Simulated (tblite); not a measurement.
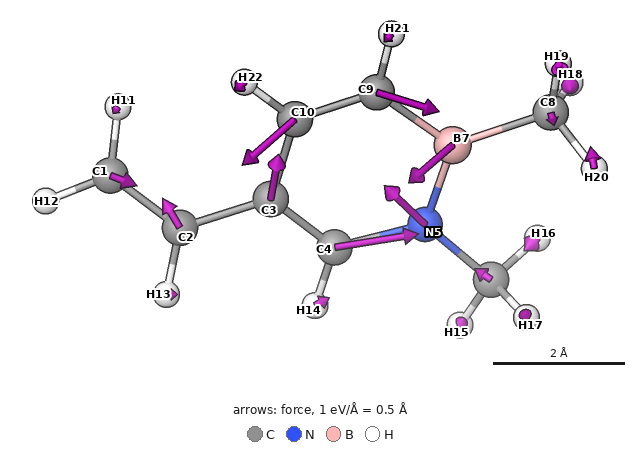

Starting geometry of C8H12BN with the computed forces as purple arrows. The picture is a ball-and-stick view, seen at a tilt.

Computed with tblite, GFN2-xTB geometry optimisation, gas phase. 

Is this structure relaxed? If not, where do the atoms go?

It isn't relaxed: the largest force vector, on a C atom, is 2.65 eV/Å. The final displacements have little in common with the starting forces (cosine between the two patterns 0.22). Over 76 geometry steps the energy falls by 62.8 kJ/mol. An H atom moves most after the best rigid fit: 0.53 Å. Largest moves by element: H 0.53 Å, C 0.17 Å, N 0.11 Å, B 0.06 Å. Near-neighbour distances that change, for instance: B–N 1.537 → 1.429 Å, C–N 1.433 → 1.348 Å, C–C 1.499 → 1.420 Å, B–C 1.558 → 1.515 Å. Among the angles between lasting bonds that change: C–C–H 119.2° → 114.4°, C–C–H 117.1° → 121.0°, C–B–C 121.4° → 125.0°.

The GFN2-xTB geometry optimisation behind this (22 atoms in its input) took 0.64 s of wall time on one thread of Arm Neoverse V1, with a peak memory of 0.18 GiB. The host was shared, so the time is rough.
